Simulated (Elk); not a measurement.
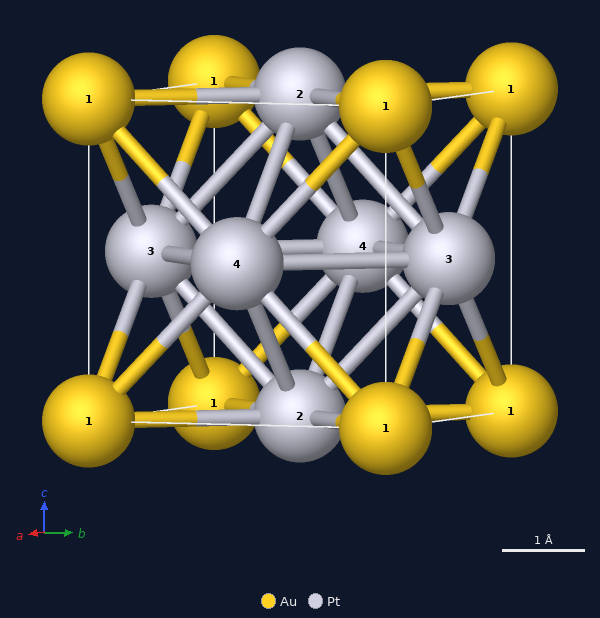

The structure (ball-and-stick view of the cell of the calculation, seen at an oblique angle; atoms are numbered from 1 in the order of the input).

Single-point calculation of Pt3Au

The run: single-point calculation of Pt3Au (defect cell, 4 atoms in the cell). Method and program: DFT, PBEsol, all-electron APW+lo, Dirac cores, scalar-relativistic bands, no spin polarisation (Elk 11.2.3 (patched build)).

It belongs to a series of runs on one base structure; here: atom 1 (Pt) replaced by Au.

## Input (elk.in)
```
tasks
  0

xctype
  22

rgkmax
  7.0

gmaxvr
  12.0

lmaxapw
  8

lmaxo
  6

lmaxi
  3

nrmtscf
  1.5

nempty
  5

epspot
  1e-06

epsengy
  1e-05

maxscl
  120

lradstp
  4

swidth
  0.003

sppath
  './'

avec
  7.50513820397 0.00000000000 0.00000000000
  0.00000000000 7.50513820397 0.00000000000
  0.00000000000 0.00000000000 7.50513820397

atoms
  2
  'Au.in'
  1
  0.000000000000 0.000000000000 0.000000000000   0.000 0.000 0.000
  'Pt.in'
  3
  0.500000000000 0.500000000000 0.000000000000   0.000 0.000 0.000
  0.500000000000 0.000000000000 0.500000000000   0.000 0.000 0.000
  0.000000000000 0.500000000000 0.500000000000   0.000 0.000 0.000

ngridk
  7 7 7
```

Hardware: 1 thread of Intel Xeon (Granite Rapids), 64 GiB of memory available, shared host.

Launch command:
```bash
OMP_NUM_THREADS=1 elk
```

## Standard output
```
┌─────────────────────────────────┐
│ Elk code version 11.2.3 started │
└─────────────────────────────────┘

Info(readinput): the functional depends on the density's gradient
 twice the muffin-tin radial points are taken where nrmtscf is not given

┌──────────────────┐
│ Current task : 0 │
└──────────────────┘

Warning(gndstate): core states of species 1 leak from the muffin-tin :   0.4449359122E-03

Warning(gndstate): core states of species 2 leak from the muffin-tin :   0.6760219362E-03

┌──────────────────┐
│ Elk code stopped │
└──────────────────┘
```

## INFO.OUT (set-up, first and last loops)
```
┌─────────────────────────┐
│ Elk code version 11.2.3 │
└─────────────────────────┘

All units are atomic (Hartree, Bohr, etc.)

┌─────────────────────────────────────────────────┐
│ Ground-state run starting from atomic densities │
└─────────────────────────────────────────────────┘

Lattice vectors :
   7.505138204       0.000000000       0.000000000
   0.000000000       7.505138204       0.000000000
   0.000000000       0.000000000       7.505138204

Reciprocal lattice vectors :
  0.8371844910       0.000000000       0.000000000
   0.000000000      0.8371844910       0.000000000
   0.000000000       0.000000000      0.8371844910

Unit cell volume      :    422.7426661
Brillouin zone volume :   0.5867640845

Muffin-tin inner radius fraction :   0.1000000000E-01

Nuclei treated as point charges

Species : 1 (Au)
 parameters loaded from : Au.in
 name : gold
 nuclear charge    :   -79.00000000
 electronic charge :    79.00000000
 atomic mass :    359048.0562
 muffin-tin radius :    2.520000000
 number of radial points in muffin-tin :   1049
 inner part over the whole radius :   0.9701770279E-02
 number on inner part of muffin-tin    :    757
 approximate nuclear radius :   0.1033733540E-03
 number of mesh points to nuclear radius :    413
 atomic positions (lattice), magnetic fields (Cartesian) :
  1 :   0.00000000  0.00000000  0.00000000    0.00000000  0.00000000  0.00000000

Species : 2 (Pt)
 parameters loaded from : Pt.in
 name : platinum
 nuclear charge    :   -78.00000000
 electronic charge :    78.00000000
 atomic mass :    355605.4401
 muffin-tin radius :    2.520000000
 number of radial points in muffin-tin :   1049
 inner part over the whole radius :   0.9718993493E-02
 number on inner part of muffin-tin    :    757
 approximate nuclear radius :   0.1029052813E-03
 number of mesh points to nuclear radius :    412
 atomic positions (lattice), magnetic fields (Cartesian) :
  1 :   0.50000000  0.50000000  0.00000000    0.00000000  0.00000000  0.00000000
  2 :   0.50000000  0.00000000  0.50000000    0.00000000  0.00000000  0.00000000
  3 :   0.00000000  0.50000000  0.50000000    0.00000000  0.00000000  0.00000000

Total number of atoms per unit cell :    4
Total muffin-tin volume :    268.1329726
 ratio of muffin-tin to unit cell volume :   0.6342699570

Spin treatment :
 spin-unpolarised

Number of Bravais lattice symmetries :   48
Number of crystal symmetries         :   48
Crystal has inversion symmetry
Real symmetric eigensolver will be used

k-point grid :      7     7     7
k-point offset :    0.000000000       0.000000000       0.000000000
k-point set is reduced with full crystal symmetry group
Total number of k-points :       20

Muffin-tin radius times maximum |G+k| :    7.000000000
 using average radius
Maximum |G+k| for APW functions       :    2.777777778
Maximum (1/2)|G+k|²                   :    3.858024691
Maximum |G| for potential and density :    12.00000000
Constant for pseudocharge density :    8
 order of it for each species :   15  15
 order of it for pair densities of each species (exact exchange by exxq0 0: 15) :   10  10
Radial integration step length :    4

G-vector grid sizes :     30    30    30
Number of G-vectors :    12293

Maximum angular momentum used for
 APW functions            :    8
 outer part of muffin-tin :    6
 inner part of muffin-tin :    3

Total nuclear charge    :   -313.0000000
Total core charge       :    192.0000000
Total valence charge    :    121.0000000
Total excess charge     :    0.000000000
Total electronic charge :    313.0000000

Effective Wigner radius, rₛ :   0.6857214135

Number of empty states         :     20
Total number of valence states :     81
Total number of core states    :    192

Third-order local-orbitals added for an l without core states : T
Total number of local-orbitals :    152

Exchange-correlation functional :     22     0     0
 PBEsol, Phys. Rev. Lett. 100, 136406 (2008)
 gradient requirement :    1
 generalised gradient approximation (GGA)

Smearing type :    3
 Fermi-Dirac
Smearing width :   0.3000000000E-02
Effective electronic temperature (K) :    947.3250744

Mixing type :    3
 Broyden mixing, J. Phys. A: Math. Gen. 17, L317 (1984)

Kohn-Sham potential initialised from atomic data

┌──────────────────────────────┐
│ Self-consistent loop started │
└──────────────────────────────┘

┌─────────────────┐
│ Loop number : 1 │
└─────────────────┘

Energies :
 Fermi                       :     0.22873475965614
 sum of occupied eigenvalues :     -45721.450110430
 electron kinetic            :      85155.276936222
 core electron kinetic       :      81824.392256770
 Coulomb                     :     -158108.60253896
 Coulomb potential           :     -129034.24610365
 nuclear-nuclear             :     -7481.2266025505
 electron-nuclear            :     -172413.98879009
 Hartree                     :      21786.612853682
 Madelung                    :     -93591.479487130
 xc potential                :     -1842.4809429998
 exchange                    :     -1393.5307876971
 correlation                 :     -21.574098909526
 electron entropic           :    -0.36514578151071E-02
 total energy                :     -74368.434140798

Charges :
 core                        :    192.0000000
 valence                     :    121.0000000
 interstitial                :    6.467485254
 muffin-tins (core leakage)
  species : 1 (Au)
   atom 1                    :    77.26150129     (  0.4940364313E-03)
  species : 2 (Pt)
   atom 1                    :    76.42367115     (  0.7444735694E-03)
   atom 2                    :    76.42367115     (  0.7444735694E-03)
   atom 3                    :    76.42367115     (  0.7444735694E-03)
 total in muffin-tins        :    306.5325147
 total calculated charge     :    312.9959239
 total charge                :    313.0000000
 error                       :   0.4076085414E-02

┌─────────────────┐
│ Loop number : 2 │
└─────────────────┘

Energies :
 Fermi                       :     0.22963084384274
 sum of occupied eigenvalues :     -45721.629441746
 electron kinetic            :      85155.364657450
 core electron kinetic       :      81824.277782860
 Coulomb                     :     -158109.40550540
 Coulomb potential           :     -129033.66417675
 nuclear-nuclear             :     -7481.2266025505
 electron-nuclear            :     -172416.21402999
 Hartree                     :      21788.035127138
 Madelung                    :     -93592.573417031
 xc potential                :     -1843.3299224489
 exchange                    :     -1393.5685937762
 correlation                 :     -21.574290870940
 electron entropic           :    -0.36140037187454E-02
 total energy                :     -74369.187346605

Charges :
 core                        :    192.0000000
 valence                     :    121.0000000
 interstitial                :    6.453939270
 muffin-tins (core leakage)
  species : 1 (Au)
   atom 1                    :    77.27475013     (  0.4926574964E-03)
  species : 2 (Pt)
   atom 1                    :    76.42377020     (  0.7430095639E-03)
   atom 2                    :    76.42377020     (  0.7430095639E-03)
   atom 3                    :    76.42377020     (  0.7430095639E-03)
 total in muffin-tins        :    306.5460607
 total calculated charge     :    312.9959276
 total charge                :    313.0000000
 error                       :   0.4072400916E-02

RMS change in Kohn-Sham potential (target) :   0.2101418769     (  0.1000000000E-05)
Absolute change in total energy (target)   :   0.7532058070     (  0.1000000000E-04)

[... loops left out ...]

┌──────────────────┐
│ Loop number : 19 │
└──────────────────┘

Energies :
 Fermi                       :     0.38043159827117
 sum of occupied eigenvalues :     -45688.160247655
 electron kinetic            :      85185.249677286
 core electron kinetic       :      81828.471190456
 Coulomb                     :     -158135.98066833
 Coulomb potential           :     -129007.35226836
 nuclear-nuclear             :     -7481.2266025505
 electron-nuclear            :     -172497.81702459
 Hartree                     :      21843.062958811
 Madelung                    :     -93632.304534152
 xc potential                :     -1866.0576565851
 exchange                    :     -1395.0079111563
 correlation                 :     -21.580804918105
 electron entropic           :    -0.27784616561592E-02
 total energy                :     -74367.322485581

Charges :
 core                        :    192.0000000
 valence                     :    121.0000000
 interstitial                :    5.824776984
 muffin-tins (core leakage)
  species : 1 (Au)
   atom 1                    :    77.58315689     (  0.4449359092E-03)
  species : 2 (Pt)
   atom 1                    :    76.53068871     (  0.6760219347E-03)
   atom 2                    :    76.53068871     (  0.6760219347E-03)
   atom 3                    :    76.53068871     (  0.6760219347E-03)
 total in muffin-tins        :    307.1752230
 total calculated charge     :    312.9961384
 total charge                :    313.0000000
 error                       :   0.3861619370E-02

RMS change in Kohn-Sham potential (target) :   0.9016636876E-08 (  0.1000000000E-05)
Absolute change in total energy (target)   :   0.8553950465E-05 (  0.1000000000E-04)

Convergence targets achieved

┌──────────────────┐
│ Loop number : 20 │
└──────────────────┘

Energies :
 Fermi                       :     0.38043159685938
 sum of occupied eigenvalues :     -45688.160248066
 electron kinetic            :      85185.249676997
 core electron kinetic       :      81828.471190274
 Coulomb                     :     -158135.98066822
 Coulomb potential           :     -129007.35226830
 nuclear-nuclear             :     -7481.2266025505
 electron-nuclear            :     -172497.81702446
 Hartree                     :      21843.062958791
 Madelung                    :     -93632.304534071
 xc potential                :     -1866.0576567640
 exchange                    :     -1395.0079111555
 correlation                 :     -21.580804917975
 electron entropic           :    -0.27784616250594E-02
 total energy                :     -74367.322485759

Charges :
 core                        :    192.0000000
 valence                     :    121.0000000
 interstitial                :    5.824776979
 muffin-tins (core leakage)
  species : 1 (Au)
   atom 1                    :    77.58315690     (  0.4449359122E-03)
  species : 2 (Pt)
   atom 1                    :    76.53068871     (  0.6760219362E-03)
   atom 2                    :    76.53068871     (  0.6760219362E-03)
   atom 3                    :    76.53068871     (  0.6760219362E-03)
 total in muffin-tins        :    307.1752230
 total calculated charge     :    312.9961384
 total charge                :    313.0000000
 error                       :   0.3861619379E-02

┌──────────────────────────────┐
│ Self-consistent loop stopped │
└──────────────────────────────┘

Warning : core states of species 1 leak from the muffin-tin :   0.4449359122E-03

Warning : core states of species 2 leak from the muffin-tin :   0.6760219362E-03

Wrote STATE.OUT
```

## File EVALCORE.OUT
```
Species :    1 (Au), atom :    1
 n =  1, l =  0, k =  1 :   -2962.615360
 n =  2, l =  0, k =  1 :   -521.9458086
 n =  2, l =  1, k =  1 :   -500.4684016
 n =  2, l =  1, k =  2 :   -433.0349858
 n =  3, l =  0, k =  1 :   -122.8240574
 n =  3, l =  1, k =  1 :   -113.1785952
 n =  3, l =  1, k =  2 :   -98.29813214
 n =  3, l =  2, k =  2 :   -82.30051786
 n =  3, l =  2, k =  3 :   -79.10178142
 n =  4, l =  0, k =  1 :   -26.28057062
 n =  4, l =  1, k =  1 :   -22.16992480
 n =  4, l =  1, k =  2 :   -18.59759456
 n =  4, l =  2, k =  2 :   -11.87685951
 n =  4, l =  2, k =  3 :   -11.21157751
 n =  5, l =  0, k =  1 :   -3.500863757

Species :    2 (Pt), atom :    1
 n =  1, l =  0, k =  1 :   -2876.540499
 n =  2, l =  0, k =  1 :   -504.5588967
 n =  2, l =  1, k =  1 :   -483.5487082
 n =  2, l =  1, k =  2 :   -420.0339629
 n =  3, l =  0, k =  1 :   -118.1268539
 n =  3, l =  1, k =  1 :   -108.7057337
 n =  3, l =  1, k =  2 :   -94.74393762
 n =  3, l =  2, k =  2 :   -79.06978747
 n =  3, l =  2, k =  3 :   -76.05993197
 n =  4, l =  0, k =  1 :   -24.98173679
 n =  4, l =  1, k =  1 :   -20.98769252
 n =  4, l =  1, k =  2 :   -17.65880220
 n =  4, l =  2, k =  2 :   -11.12119603
 n =  4, l =  2, k =  3 :   -10.50213721
 n =  5, l =  0, k =  1 :   -3.231764924

Species :    2 (Pt), atom :    2
 n =  1, l =  0, k =  1 :   -2876.540499
 n =  2, l =  0, k =  1 :   -504.5588967
 n =  2, l =  1, k =  1 :   -483.5487082
 n =  2, l =  1, k =  2 :   -420.0339629
 n =  3, l =  0, k =  1 :   -118.1268539
 n =  3, l =  1, k =  1 :   -108.7057337
 n =  3, l =  1, k =  2 :   -94.74393762
 n =  3, l =  2, k =  2 :   -79.06978747
 n =  3, l =  2, k =  3 :   -76.05993197
 n =  4, l =  0, k =  1 :   -24.98173679
 n =  4, l =  1, k =  1 :   -20.98769252
 n =  4, l =  1, k =  2 :   -17.65880220
 n =  4, l =  2, k =  2 :   -11.12119603
 n =  4, l =  2, k =  3 :   -10.50213721
 n =  5, l =  0, k =  1 :   -3.231764924

Species :    2 (Pt), atom :    3
 n =  1, l =  0, k =  1 :   -2876.540499
 n =  2, l =  0, k =  1 :   -504.5588967
 n =  2, l =  1, k =  1 :   -483.5487082
 n =  2, l =  1, k =  2 :   -420.0339629
 n =  3, l =  0, k =  1 :   -118.1268539
 n =  3, l =  1, k =  1 :   -108.7057337
 n =  3, l =  1, k =  2 :   -94.74393762
 n =  3, l =  2, k =  2 :   -79.06978747
 n =  3, l =  2, k =  3 :   -76.05993197
 n =  4, l =  0, k =  1 :   -24.98173679
 n =  4, l =  1, k =  1 :   -20.98769252
 n =  4, l =  1, k =  2 :   -17.65880220
 n =  4, l =  2, k =  2 :   -11.12119603
 n =  4, l =  2, k =  3 :   -10.50213721
 n =  5, l =  0, k =  1 :   -3.231764924
```

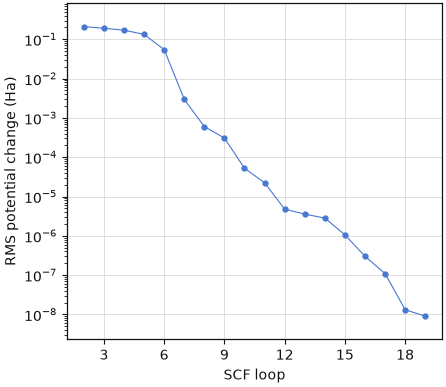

Convergence of the self-consistent field: RMS potential change against the SCF loop. The residual falls at every step.

## Summary

```tsv
quantity	value
outcome	converged
total energy	−74367.322486 hartree
Fermi energy	0.380432 hartree
wall time	22 s
peak memory	0.08 GiB
```

## Notes

The program warns: core states of species 1 leak from the muffin-tin; core states of species 2 leak from the muffin-tin. Spin–orbit coupling is left out, which matters for Au and Pt.
